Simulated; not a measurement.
**H5NSi···CH4O: density, localisation and related maps**

```csv
atom,x (Å),y (Å),z (Å)
Si,-0.5460,-1.0589,0.4832
H,0.0714,-1.1268,-0.8909
H,-1.9604,-0.5457,0.3348
H,0.2200,-0.1382,1.3885
N,-0.3724,-2.6673,1.1662
H,-0.3915,1.0880,-1.7064
O,-0.3879,1.6174,-0.8881
C,0.9164,2.1434,-0.7236
H,-0.6104,-2.7784,2.1566
H,-0.7737,-3.4497,0.6404
H,1.2192,2.8221,-1.5565
H,1.6990,1.3536,-0.6147
H,0.9164,2.7407,0.2108
```

All numbers below come from RKS PBE/def2-SVP.

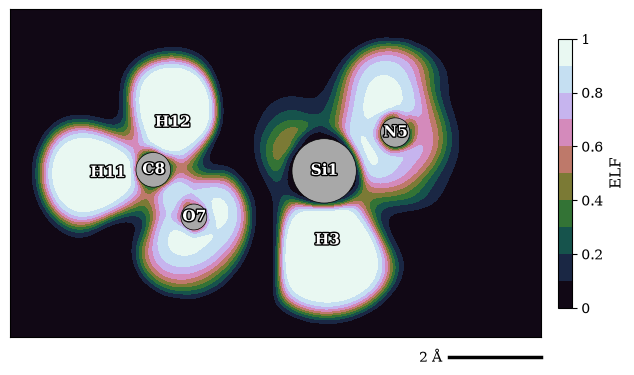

Figure 1. Electron localisation function on the plane of atoms H3, Si1 and N5. Grey discs cover the atomic cores.

### Read the bonding off the picture.

Atoms in the plane: Si, H, N, O and C. Si1···O7 (3.01 Å): the ELF dips to about 0.05 between them. C–O (1.42 Å): the ELF peaks at about 0.90 between the atoms (a polar covalent bond). Si–N (1.76 Å): the ELF peaks at about 0.90 between the atoms (a shared but strongly polarised pair). C–H (1.12 Å): the ELF climbs to about 1 towards the hydrogen, as it does in any bond to H: a covalent bond by its length. Si–H (1.51 Å): the ELF climbs to about 1 towards the hydrogen. The ELF also peaks beside O7 and N5, away from the bonds: lone-pair regions.

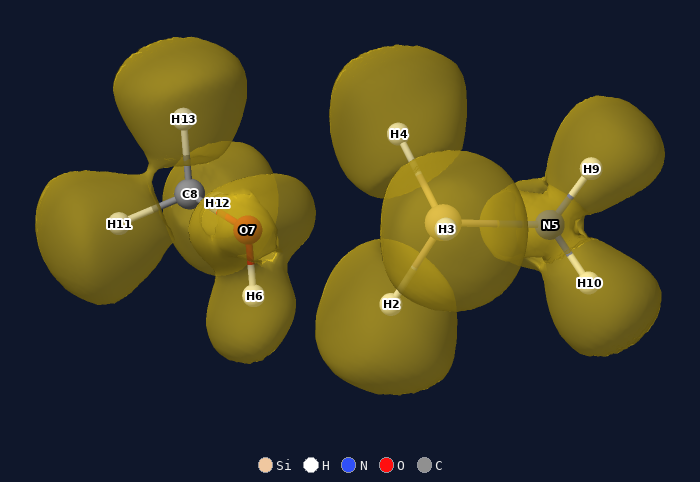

Figure 2. Isosurface of the electron localisation function at 0.75 (yellow), seen at a tilt. Only the valence region is drawn (cores and ρ < 0.01 e/Å³ removed).

### Where are the electrons localised?

The ELF exceeds this value in four regions around hydrogen nuclei, one joined region spread over several atoms (C, H), in which their bonds and any lone pairs are merged, one joined region spread over several atoms (H, N), in which their bonds and any lone pairs are merged and one joined region spread over several atoms (H, O), in which their bonds and any lone pairs are merged.

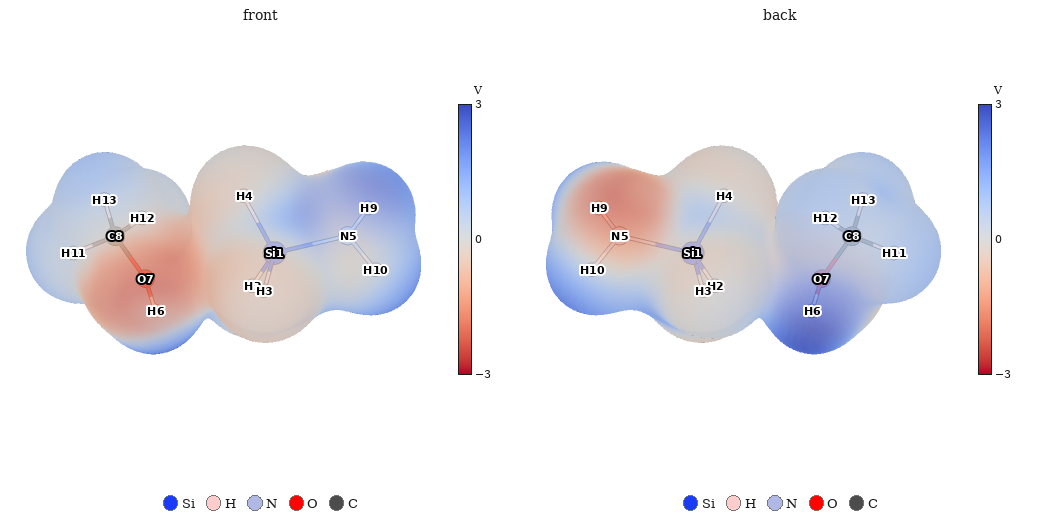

Figure 3. The electrostatic potential painted on the density surface at 0.004 e/bohr³, seen from the front and from behind; red is negative and blue positive.

### Describe the electrostatic potential map.

The most negative region (about −1.8 V) lies over N5 and O7, the most positive (about +2.8 V) over H6.

Cost: the PBE/def2-SVP relaxation behind this (13 atoms in its input) took 26 s on 2 threads of Arm Neoverse V1, with a peak memory of 0.15 GiB. The command was `dft run input.yaml --threads 2 --pin off --max-ram 3072MiB --backend cpu --events-out ev --progress --plain --runs-dir out`. The host was shared with other jobs. The program was a development build.
